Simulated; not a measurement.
# Counting the atoms in a cell of LuSb

LuSb in the cubic space group F4̄3m, a = 6.744 Å. The picture shows the structure after relaxing cell and atoms with PBEsol.

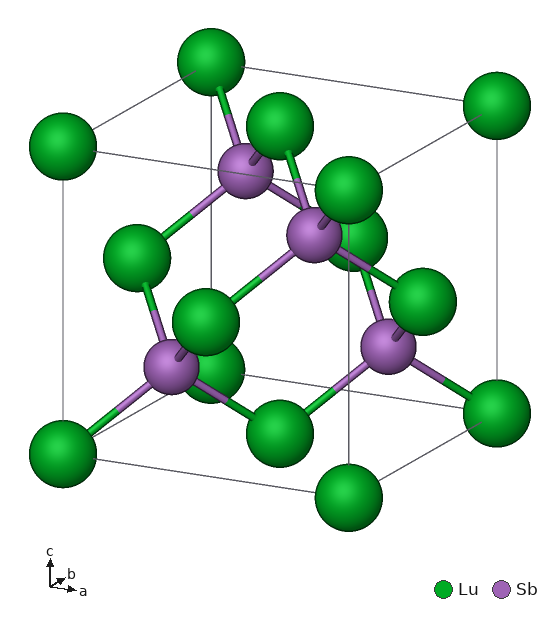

The picture shows more atoms than one cell owns: a corner is shared by eight cells, an edge by four and a face by two. That gives:

| element | place | drawn | share of each | atoms |
| --- | --- | --- | --- | --- |
| Lu | at a corner | 8 | 1/8 | 1 |
| Lu | on a face | 6 | 1/2 | 3 |
| Sb | inside | 4 | 1 | 4 |

So the cell holds 4 Lu and 4 Sb, which is four formula units of LuSb.

Its volume is 306.72 Å³ and the atoms in it weigh 1186.91 u, so the density is 1186.91 × 1.6605 / 306.72 = 6.43 g/cm³.

The structure was constructed for the calculation and doesn't come from an experiment.

Measured cost: 14 s on 2 threads of Arm Neoverse V2, shared host (cell relaxation, PBEsol, LuSb, 2 atoms, k-mesh 8×8×8, cutoff 420 eV).
